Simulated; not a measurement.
# RbSr2: a trial structure relaxed

Where does RbSr2 go from the start given, fluorite type (Fm-3m, No. 225)?

Computed with an electronic-structure code (DFT PBE, scalar-relativistic, plane waves, PAW, unless a step's input says otherwise).

## (1) The system as given

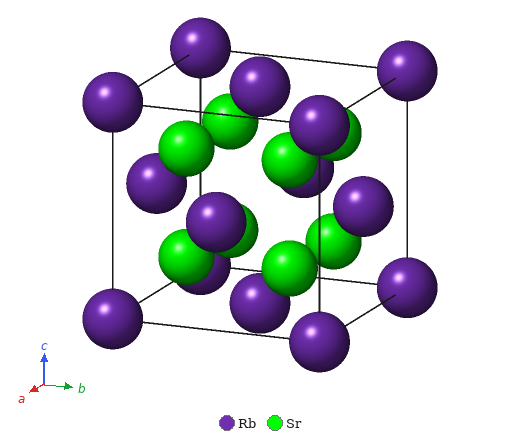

The starting structure, seen slightly off an axis (rubidium purple, strontium green). Atoms on the faces are drawn again on the opposite ones. The cell drawn here is the conventional one.

Coordinates:

```cif
data_structure
_symmetry_space_group_name_H-M 'Fm-3m'
_symmetry_Int_Tables_number 225
_cell_length_a 7.4644
_cell_length_b 7.4644
_cell_length_c 7.4644
_cell_angle_alpha 90.000
_cell_angle_beta 90.000
_cell_angle_gamma 90.000
_cell_volume 415.90
loop_
_atom_site_label
_atom_site_type_symbol
_atom_site_symmetry_multiplicity
_atom_site_Wyckoff_symbol
_atom_site_fract_x
_atom_site_fract_y
_atom_site_fract_z
_atom_site_occupancy
Rb1 Rb 4 a 0.00000 0.00000 0.00000 1
Sr1 Sr 8 c 0.25000 0.75000 0.75000 1
```

## (2) A first look at the start

Contents of input.yaml:

```yaml
crystal:
  lattice:
    - [0.0, 3.7322159294, 3.7322159294]
    - [3.7322159294, 0.0, 3.7322159294]
    - [3.7322159294, 3.7322159294, 0.0]
  atoms:
    - { symbol: Rb, position: [0.0, 0.0, 0.0] }
    - { symbol: Sr, position: [0.25, 0.25, 0.25] }
    - { symbol: Sr, position: [0.75, 0.75, 0.75] }
basis:
  ecutwfc: 420
kpoints:
  mp_grid: { grid: [4, 4, 4] }
hamiltonian:
  xc: pbe
scf:
  occupations: { method: gaussian, width: 0.1 }
  lower_state_search: "off"
output:
  forces: true
  stress: true
  eigenvalues: true
```

Launch:

```
dft run input.yaml --threads 1 --pin off --max-ram 2560MiB --backend cpu --events-out ev --progress --plain --runs-dir out
```

What it wrote, shortened:

```text
Warning: RAYON_NUM_THREADS=1 ignored (pool sized by the plan → 1); use --threads N
[...]
Pseudopotentials: kind: paw
Pseudopotential: Rb, paw, valence charge 9, recommended cutoff 420 eV (normal), Rb.paw
Pseudopotential: Sr, paw, valence charge 10, recommended cutoff 420 eV (normal), Sr.paw
Functional definition: PBE
[...]
Crystal: 3 atoms, lattice volume = 103.975 Å³
Basis set: ecut = 420 eV, 2085 PW (Γ), exchange–correlation on 72×72×72 points (8 copies of the dense FFT grid, shifted against one another)
Bands: 19, of which v1, the nominal top of the filled ones, is band 15 counted from 1 (14 counted from 0)
Symmetry: 48 space group operations
Space group: Fm-3m (ITA 225), of the structure as read, at distance tolerance 4.7e-5 Å
k-points: 8 of 64
[...]
SCF iter   1: F=—  HF=-10351.611754 eV  |F-HF|=—  |Δ(HF+E_count)|=         —  Δρ=3.03e-3  dr2=2.83e-2  ethr=1.77e-3  ⟨swp⟩=9.9  Hψ=962  notcnv=0
[...]
SCF iter   6: F=-10351.599840 eV  HF=-10351.599840 eV  |F-HF|=6.08e-10  |Δ(HF+E_count)|=   7.62e-8  Δρ=1.13e-6  dr2=5.12e-10  ethr=3.45e-10  ⟨swp⟩=7.8  Hψ=789  notcnv=0
[...]
SCF converged after 6 iterations
Free energy (F): -10351.599840 eV
[...]
E sigma→0 (E₀):  -10351.584972 eV
Entropy (-TS):   -0.029737 eV (-9.912 meV/atom)
Fermi energy:    8.594159 eV
[...]
--- Forces (eV/Å), atoms counted from 1 ---
  atom   1  Rb    -0.00000000     0.00000000    -0.00000000
  atom   2  Sr    -0.00000000    -0.00000000     0.00000000
  atom   3  Sr    -0.00000000     0.00000000     0.00000000
[...]
--- Stress (GPa, compression-positive) ---
       11.344229       0.000000       0.000000
        0.000000      11.344229      -0.000000
        0.000000       0.000000      11.344229
  P = ⅓ Tr σ = 11.3442 GPa (113.442 kbar)
--- Band table (eV; the first three rows and the last of 8) ---
  k-point 0: bands = ["-27.5888", "-27.4969", "-20.4345", "-9.8070", "-9.8070", "-9.8070", "-9.5263", "-9.5263", "-9.5263", "-4.6985", "-4.6985", "-4.6985", "5.2599", "8.2246", "8.2246", "9.8520", "9.8520", "9.8520", "11.2719"]
[...]
```

Wall time 1.3 s (1 thread of Arm Neoverse V1, shared host); peak memory 0.3 GiB.

The probe gives pressure 11.3 GPa, largest force 0.00 eV/Å, gap on this mesh none (metal). Stress or forces are large, so a loose relaxation on a coarse mesh comes first.

## (3) A loose first relaxation

input.yaml: that of step 2 with these lines changed.

```diff
@@ -22 +22,6 @@
   eigenvalues: true
+relax:
+  adjacent_minimum: "off"
+  f_tol: 0.04
+  max_steps: 70
+  cell: { stress_tol: 0.4 }
```

Launch:

```
dft run input.yaml --threads 1 --pin off --max-ram 2560MiB --backend cpu --events-out ev --progress --plain --runs-dir out
```

What it wrote:

```text
Warning: RAYON_NUM_THREADS=1 ignored (pool sized by the plan → 1); use --threads N
Engine: dft, aarch64-unknown-linux-gnu
[... 4 set-up lines as earlier in the session ...]
  parameter kappa = 0.804
  parameter beta = 0.06672455060314922
  exchange = pbe_x(kappa = kappa, mu = beta*pi^2/3)
  correlation = pbe_c(beta = beta)
Crystal: 3 atoms, lattice volume = 103.975 Å³
Basis set: ecut = 420 eV, 2085 PW (Γ), exchange–correlation on 72×72×72 points (8 copies of the dense FFT grid, shifted against one another)
Bands: 19, of which v1, the nominal top of the filled ones, is band 15 counted from 1 (14 counted from 0)
[... 2 set-up lines as earlier in the session ...]
k-points: 8 of 64
Non-local potential: Rb, projectors of the file, l = 0: 3, l = 1: 2, l = 2: 2
Non-local potential: Sr, projectors of the file, l = 0: 3, l = 1: 2, l = 2: 2
PAW form: soft (Blöchl's): semilocal exchange-correlation on the pseudo side does not see the compensation charge
PAW one-centre angular grid: Rb, 110 points (default); XC on 64 Gauss nodes
PAW one-centre angular grid: Sr, 110 points (default); XC on 64 Gauss nodes
Initial density: superposition of atomic densities (neutral atoms: chi_scale 0, normalization atom), corrected by the library's trained network
Initial wavefunctions: pseudopotential atomic-orbital guess
Functional: x = pbe(κ = 0.804, μ = 0.2195149727645171), c = pbe(β = 0.06672455060314922)
SCF iter   1: F=—  HF=-10351.611754 eV  |F-HF|=—  |Δ(HF+E_count)|=         —  Δρ=3.03e-3  dr2=2.83e-2  ethr=1.77e-3  ⟨swp⟩=9.9  Hψ=962  notcnv=0
preconditioner: auto → none  [insulator: Δε(μ)=0.166 eV  Ē_g=2.057 eV  σ=0.100 eV  W_gap=0.68  n_scr=14 (ndim 8)  ℏωp=8.1 eV  f_vac=0.000  D(μ)=5.95/eV (n_scr^D=58)  ε∞_Penn≈16.7]
SCF iter   2: F=—  HF=-10351.600010 eV  |F-HF|=—  |Δ(HF+E_count)|=   1.17e-2  Δρ=1.41e-3  dr2=2.15e-3  ethr=9.76e-5  ⟨swp⟩=2.4  Hψ=289  notcnv=0
SCF iter   3: F=—  HF=-10351.599783 eV  |F-HF|=—  |Δ(HF+E_count)|=   2.27e-4  Δρ=4.02e-4  dr2=1.29e-4  ethr=7.40e-6  ⟨swp⟩=2.1  Hψ=199  notcnv=0
SCF iter   4: F=—  HF=-10351.599832 eV  |F-HF|=—  |Δ(HF+E_count)|=   4.91e-5  Δρ=8.88e-5  dr2=6.14e-6  ethr=4.46e-7  ⟨swp⟩=2.8  Hψ=228  notcnv=0
SCF iter   5: F=—  HF=-10351.599840 eV  |F-HF|=—  |Δ(HF+E_count)|=   8.42e-6  Δρ=1.53e-5  dr2=2.21e-7  ethr=2.12e-8  ⟨swp⟩=3.0  Hψ=269  notcnv=0
SCF iter   6: F=-10351.599840 eV  HF=-10351.599840 eV  |F-HF|=6.08e-10  |Δ(HF+E_count)|=   7.62e-8  Δρ=1.13e-6  dr2=5.12e-10  ethr=3.45e-10  ⟨swp⟩=7.8  Hψ=789  notcnv=0
SCF 1 converged in 6 iterations: F = -10351.599840 eV  dr2 = 5.12e-10
relax step   1: F+E_penalty+E_count = -10351.59984019 eV  Δ(F+E_penalty+E_count) = +0.000e0 eV  max|allowed force component| = 4.626e-18 eV/Å  Δτ_max = 0.0000 Å  P = +11.344 GPa  Ω = 103.975 Å³  (6 SCF iters, dr2 threshold 1.00e-7 eV, accepted)
Crystal: 3 atoms, lattice volume = 119.935 Å³
Basis set: ecut = 420 eV, 2397 PW (Γ), exchange–correlation on 72×72×72 points (8 copies of the dense FFT grid, shifted against one another)
Initial density: handed on by an earlier stage of this run
Initial wavefunctions: those handed on with the density
iter 1 solved again at ethr=1.30e-4 eV; its pass at ethr=3.10e-3 eV (dr2=3.78e-2 eV) is discarded
SCF iter   1: F=—  HF=-10352.528168 eV  |F-HF|=—  |Δ(HF+E_count)|=         —  Δρ=4.30e-3  dr2=3.93e-2  ethr=1.30e-4  ⟨swp⟩=1.2  Hψ=957  notcnv=0
preconditioner: auto → none  [insulator: Δε(μ)=0.223 eV  Ē_g=2.011 eV  σ=0.100 eV  W_gap=0.62  n_scr=14 (ndim 8)  ℏωp=7.6 eV  f_vac=0.000  D(μ)=2.85/eV (n_scr^D=14)  ε∞_Penn≈15.2]
SCF iter   2: F=—  HF=-10352.512245 eV  |F-HF|=—  |Δ(HF+E_count)|=   1.59e-2  Δρ=1.37e-3  dr2=1.96e-3  ethr=1.30e-4  ⟨swp⟩=2.4  Hψ=269  notcnv=0
SCF iter   3: F=—  HF=-10352.511891 eV  |F-HF|=—  |Δ(HF+E_count)|=   3.54e-4  Δρ=4.65e-4  dr2=2.18e-4  ethr=6.75e-6  ⟨swp⟩=2.4  Hψ=249  notcnv=0
SCF iter   4: F=—  HF=-10352.511867 eV  |F-HF|=—  |Δ(HF+E_count)|=   2.41e-5  Δρ=5.43e-5  dr2=2.14e-6  ethr=7.51e-7  ⟨swp⟩=2.5  Hψ=211  notcnv=0
SCF iter   5: F=-10352.511868 eV  HF=-10352.511868 eV  |F-HF|=4.34e-8  |Δ(HF+E_count)|=   1.10e-6  Δρ=1.41e-5  dr2=1.02e-7  ethr=1.03e-9  ⟨swp⟩=9.1  Hψ=882  notcnv=0
SCF 2 converged in 5 iterations: F = -10352.511868 eV  dr2 = 1.02e-7
relax step   2: F+E_penalty+E_count = -10352.51186777 eV  Δ(F+E_penalty+E_count) = -9.120e-1 eV  max|allowed force component| = 2.698e-17 eV/Å  Δτ_max = 0.0000 Å  P = +7.170 GPa  Ω = 119.935 Å³  energy of the carried Pulay correction = -2.999e-4 eV  (5 SCF iters, dr2 threshold 3.00e-7 eV, accepted)
Crystal: 3 atoms, lattice volume = 137.450 Å³
Basis set: ecut = 420 eV, 2733 PW (Γ), exchange–correlation on 72×72×72 points (8 copies of the dense FFT grid, shifted against one another)
iter 1 solved again at ethr=1.59e-4 eV; its pass at ethr=3.10e-3 eV (dr2=4.62e-2 eV) is discarded
SCF iter   1: F=—  HF=-10353.183301 eV  |F-HF|=—  |Δ(HF+E_count)|=         —  Δρ=4.15e-3  dr2=4.73e-2  ethr=1.59e-4  ⟨swp⟩=1.0  Hψ=952  notcnv=0
preconditioner: auto → Kerker (q_TF=auto, 2.105 Å⁻¹)  [metal: Δε(μ)=0.045 eV  Ē_g=1.926 eV  σ=0.100 eV  W_gap=0.25  n_scr=14 (ndim 8)  ℏωp=7.1 eV  f_vac=0.000  D(μ)=5.99/eV (n_scr^D=58)]
SCF iter   2: F=—  HF=-10353.174605 eV  |F-HF|=—  |Δ(HF+E_count)|=   8.70e-3  Δρ=2.54e-3  dr2=2.28e-2  ethr=1.59e-4  ⟨swp⟩=1.0  Hψ=152  notcnv=0
SCF iter   3: F=—  HF=-10353.166934 eV  |F-HF|=—  |Δ(HF+E_count)|=   7.67e-3  Δρ=8.13e-4  dr2=1.44e-3  ethr=7.86e-5  ⟨swp⟩=2.0  Hψ=198  notcnv=0
SCF iter   4: F=—  HF=-10353.166540 eV  |F-HF|=—  |Δ(HF+E_count)|=   3.94e-4  Δρ=2.21e-4  dr2=8.91e-5  ethr=4.97e-6  ⟨swp⟩=2.0  Hψ=259  notcnv=0
SCF iter   5: F=—  HF=-10353.166527 eV  |F-HF|=—  |Δ(HF+E_count)|=   1.28e-5  Δρ=3.82e-5  dr2=1.62e-6  ethr=3.07e-7  ⟨swp⟩=2.0  Hψ=254  notcnv=0
SCF iter   6: F=-10353.166529 eV  HF=-10353.166529 eV  |F-HF|=2.47e-8  |Δ(HF+E_count)|=   1.20e-6  Δρ=7.79e-6  dr2=1.28e-7  ethr=1.03e-9  ⟨swp⟩=9.0  Hψ=850  notcnv=0
SCF 3 converged in 6 iterations: F = -10353.166529 eV  dr2 = 1.28e-7
relax step   3: F+E_penalty+E_count = -10353.16652863 eV  Δ(F+E_penalty+E_count) = -6.547e-1 eV  max|allowed force component| = 2.506e-17 eV/Å  Δτ_max = 0.0000 Å  P = +5.060 GPa  Ω = 137.450 Å³  energy of the carried Pulay correction = -5.838e-4 eV  (6 SCF iters, dr2 threshold 3.00e-7 eV, accepted)
[... 12 lines left out ...]
relax step   4: F+E_penalty+E_count = -10353.67983043 eV  Δ(F+E_penalty+E_count) = -5.133e-1 eV  max|allowed force component| = 2.737e-17 eV/Å  Δτ_max = 0.0000 Å  P = +3.500 GPa  Ω = 156.592 Å³  energy of the carried Pulay correction = -8.514e-4 eV  (7 SCF iters, dr2 threshold 3.00e-7 eV, accepted)
[... 11 lines left out ...]
relax step   5: F+E_penalty+E_count = -10354.02017029 eV  Δ(F+E_penalty+E_count) = -3.403e-1 eV  max|allowed force component| = 1.850e-17 eV/Å  Δτ_max = 0.0000 Å  P = +1.852 GPa  Ω = 177.433 Å³  energy of the carried Pulay correction = -1.103e-3 eV  (6 SCF iters, dr2 threshold 3.00e-7 eV, accepted)
[... 12 lines left out ...]
relax step   6: F+E_penalty+E_count = -10354.19616800 eV  Δ(F+E_penalty+E_count) = -1.760e-1 eV  max|allowed force component| = 1.629e-17 eV/Å  Δτ_max = 0.0000 Å  P = +0.722 GPa  Ω = 200.046 Å³  energy of the carried Pulay correction = -1.338e-3 eV  (7 SCF iters, dr2 threshold 3.00e-7 eV, accepted)
[... 12 lines left out ...]
relax step   7: F+E_penalty+E_count = -10354.23385456 eV  Δ(F+E_penalty+E_count) = -3.769e-2 eV  max|allowed force component| = 4.819e-18 eV/Å  Δτ_max = 0.0000 Å  P = -0.193 GPa  Ω = 224.147 Å³  energy of the carried Pulay correction = -1.555e-3 eV  (7 SCF iters, dr2 threshold 3.00e-7 eV, accepted)
Basis set: ecut = 420 eV, 4381 PW (Γ), exchange–correlation on 96×96×96 points (8 copies of the dense FFT grid, shifted against one another)
Initial wavefunctions: pseudopotential atomic-orbital guess (no wavefunctions were taken with the density)
iter 1 solved again at ethr=5.45e-6 eV; its pass at ethr=3.10e-3 eV (dr2=1.58e-3 eV) is discarded
SCF iter   1: F=—  HF=-10354.308103 eV  |F-HF|=—  |Δ(HF+E_count)|=         —  Δρ=1.48e-3  dr2=1.38e-3  ethr=5.45e-6  ⟨swp⟩=3.8  Hψ=1399  notcnv=0
preconditioner: auto → Kerker (q_TF=auto, 1.940 Å⁻¹)  [metal: Δε(μ)=0.032 eV  Ē_g=1.720 eV  σ=0.100 eV  W_gap=0.18  n_scr=26 (ndim 8)  ℏωp=5.5 eV  f_vac=0.000  D(μ)=7.26/eV (n_scr^D=58)]
SCF iter   2: F=—  HF=-10354.308316 eV  |F-HF|=—  |Δ(HF+E_count)|=   2.13e-4  Δρ=7.43e-4  dr2=3.28e-4  ethr=4.75e-6  ⟨swp⟩=1.1  Hψ=161  notcnv=0
SCF iter   3: F=—  HF=-10354.308400 eV  |F-HF|=—  |Δ(HF+E_count)|=   8.35e-5  Δρ=3.79e-5  dr2=1.10e-6  ethr=1.13e-6  ⟨swp⟩=2.0  Hψ=224  notcnv=0
SCF iter   4: F=—  HF=-10354.308286 eV  |F-HF|=—  |Δ(HF+E_count)|=   1.14e-4  Δρ=6.90e-6  dr2=9.32e-8  ethr=3.78e-9  ⟨swp⟩=2.6  Hψ=280  notcnv=0
SCF iter   5: F=—  HF=-10354.308286 eV  |F-HF|=—  |Δ(HF+E_count)|=   7.81e-9  Δρ=1.26e-6  dr2=1.26e-8  ethr=3.21e-10  ⟨swp⟩=2.4  Hψ=273  notcnv=0
SCF iter   6: F=—  HF=-10354.308286 eV  |F-HF|=—  |Δ(HF+E_count)|=  7.57e-10  Δρ=5.44e-7  dr2=2.86e-9  ethr=6.62e-12  ⟨swp⟩=6.4  Hψ=754  notcnv=0
SCF iter   7: F=-10354.308286 eV  HF=-10354.308286 eV  |F-HF|=5.28e-11  |Δ(HF+E_count)|=  1.80e-10  Δρ=1.41e-7  dr2=1.71e-10  ethr=6.62e-12  ⟨swp⟩=4.9  Hψ=455  notcnv=0
SCF 8 converged in 7 iterations: F = -10354.308286 eV  dr2 = 1.71e-10
relax step   8: F+E_penalty+E_count = -10354.30828603 eV  Δ(F+E_penalty+E_count) = -7.443e-2 eV  max|allowed force component| = 3.855e-18 eV/Å  Δτ_max = 0.0000 Å  P = +0.265 GPa  Ω = 224.147 Å³  stress off target by 2.65e-1 GPa  SCF on the basis re-selected at this cell (its energy is not comparable with the rows above)  (7 SCF iters)
basis re-selected at this cell: Δ(F+E_penalty+E_count) = -7.443e-2 eV, ΔP = +0.458 GPa vs the last step (what re-selecting the basis moved, of the pressure what is left beyond the Pulay correction that the steps carried, after the strain that the cell walked since its last selection, with what the two solves' SCF thresholds leave and, on support functions, any second-order correction that the steps lacked; it is no measure of the basis error at this ecutwfc). The dense FFT grid was sized anew with the basis: this SCF ran on 48×48×48 points, the steps before it on 36×36×36, so part of this shift can come from that change (see relax.cell in the input reference). This SCF's stress stands 2.65e-1 GPa from its target on what of the cell is left free (relax.cell.stress_tol is 4.00e-1 GPa) and its largest allowed force component is 3.85e-18 eV/Å (relax.f_tol is 4.00e-2 eV/Å): within both
SCF converged after 7 iterations
Free energy (F): -10354.308286 eV
Harris-Foulkes:  -10354.308286 eV  (|F-HF|=5.28e-11)
Internal energy: -10354.272038 eV  (E = F + TS)
E sigma→0 (E₀):  -10354.290162 eV
Entropy (-TS):   -0.036248 eV (-12.083 meV/atom)
Fermi energy:    2.992808 eV
--- Per-component energies (eV) ---
  E_band       = -433.377834
  E_kinetic    = 670.273175
  E_local      = -2460.539399  (includes V_loc(G=0)·N_el)
  E_nonlocal   = 580.706669
  E_hartree    = 672.996982
  E_xc         = -469.843014
  E_vxc        = -451.156155  (∫ρ·V_xc dr)
  E_paw        = -8007.614620  (= ΣΔE_a)
  E_vpaw       = -118.655968  (= ΣTr[D̂ρ^β])
  E_aug_tail   = -0.000003  (compensation charges beyond the density's cutoff)
  E_ewald      = -1340.251827
  E_smearing   = -0.036248  (= −TS)
  E_closure    = 0.000000  (closes the sum)
  Σ components = -10354.308286   (vs F -10354.308286, Δ=0.00e0)
--- Forces (eV/Å), atoms counted from 1 ---
  atom   1  Rb    -0.00000000     0.00000000     0.00000000
  atom   2  Sr     0.00000000    -0.00000000    -0.00000000
  atom   3  Sr     0.00000000    -0.00000000     0.00000000
  max |Σ_I F_I| component: 2.31e-18 eV/Å
--- Stress (GPa, compression-positive) ---
        0.264966      -0.000000      -0.000000
        0.000000       0.264966       0.000000
        0.000000      -0.000000       0.264966
  P = ⅓ Tr σ = 0.2650 GPa (2.650 kbar)
--- Band table (eV; the first three rows and the last of 8) ---
  k-point 0: bands = ["-34.4935", "-34.4914", "-25.4034", "-16.4483", "-16.4483", "-16.4483", "-16.4273", "-16.4273", "-16.4273", "-9.5463", "-9.5463", "-9.5463", "0.1400", "3.4798", "3.4798", "3.8020", "3.8020", "3.8020", "4.3386"]
  k-point 1: bands = ["-34.4932", "-34.4917", "-25.4034", "-16.4455", "-16.4453", "-16.4453", "-16.4305", "-16.4305", "-16.4303", "-9.5484", "-9.5462", "-9.5462", "0.5099", "2.9766", "3.5420", "3.5420", "3.9016", "3.9016", "3.9232"]
  k-point 2: bands = ["-34.4925", "-34.4925", "-25.4035", "-16.4382", "-16.4382", "-16.4382", "-16.4380", "-16.4377", "-16.4377", "-9.5505", "-9.5460", "-9.5460", "1.3763", "1.7138", "3.6202", "3.6202", "3.9297", "3.9297", "4.0519"]
  k-point 7: bands = ["-34.4925", "-34.4925", "-25.4035", "-16.4523", "-16.4516", "-16.4381", "-16.4381", "-16.4241", "-16.4239", "-9.5489", "-9.5489", "-9.5458", "2.0165", "2.0165", "2.4955", "2.7397", "3.9781", "3.9781", "4.3334"]
--- Relaxed structure (7 steps of the walk, 7 accepted, 1 SCFs on fresh bases) ---
  F+E_penalty+E_count = -10354.30828603 eV   max|allowed force component| = 3.855e-18 eV/Å   (the final SCF, on the basis selected at the relaxed cell)
  cell:  # Å, volume = 224.1466 Å³
    - [1.1464588082993806e-33, 4.821335771902396, 4.821335771902395]
    - [4.821335771902396, -1.7300381364419538e-33, 4.821335771902395]
    - [4.821335771902396, 4.821335771902396, 3.757836874260497e-34]
  atoms:
    - { symbol: Rb, position: [-6.271180197622888e-35, 9.765123450584212e-35, 8.367546149399682e-35] }
    - { symbol: Sr, position: [0.24999999999999997, 0.24999999999999997, 0.24999999999999997] }
    - { symbol: Sr, position: [0.7499999999999999, 0.7499999999999999, 0.7499999999999999] }
```

Wall time 12 s (1 thread of Arm Neoverse V1, shared host); peak memory 0.4 GiB.

Relaxation path:

| step | E - E(step 1) (eV/cell) | largest force component (eV/Å) | pressure (GPa) | volume (Å³) |
| --- | --- | --- | --- | --- |
| 1 | 0.0000 | 0.0000 | 11.34 | 103.98 |
| 2 | -0.9120 | 0.0000 | 7.17 | 119.94 |
| 3 | -1.5667 | 0.0000 | 5.06 | 137.45 |
| 4 | -2.0800 | 0.0000 | 3.50 | 156.59 |
| 5 | -2.4203 | 0.0000 | 1.85 | 177.43 |
| 6 | -2.5963 | 0.0000 | 0.72 | 200.05 |
| 7 | -2.6340 | 0.0000 | -0.19 | 224.15 |
| 8 | -2.7084 | 0.0000 | 0.26 | 224.15 |

Step 1 is the start. Step 8 repeats the geometry before it on a plane-wave basis chosen anew for that cell, so its energy need not be comparable with the rows above.

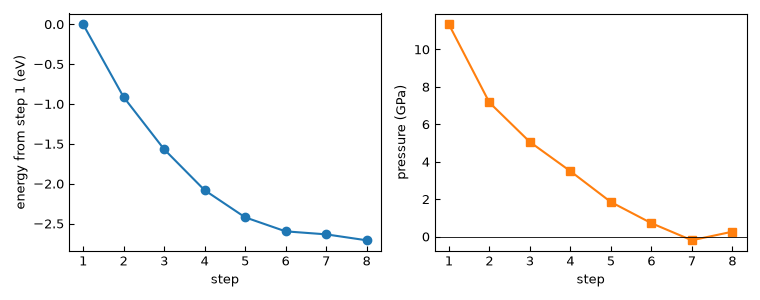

Energy and pressure along the relaxation.

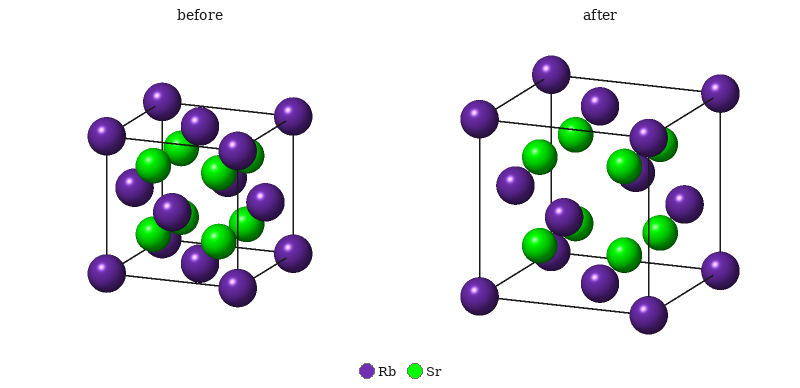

The structure before (left) and after (right) the relaxation, drawn at the same scale.

Lengths and angles in the start's conventional setting:

|  | before | after | change |
| --- | --- | --- | --- |
| a (Å) | 7.464 | 9.643 | +29.2 % |
| b (Å) | 7.464 | 9.643 | +29.2 % |
| c (Å) | 7.464 | 9.643 | +29.2 % |
| volume (Å³/atom) | 34.66 | 74.72 | +115.6 % |
| shortest distance (Å) | 3.232 | 4.175 | +29.2 % |
| space group (0.01 Å) | Fm-3m | Fm-3m | same |

Forces and stress were held to the start's 48 operations: a distortion of lower symmetry was not tested.

(Part 1 of 2 ends here.)
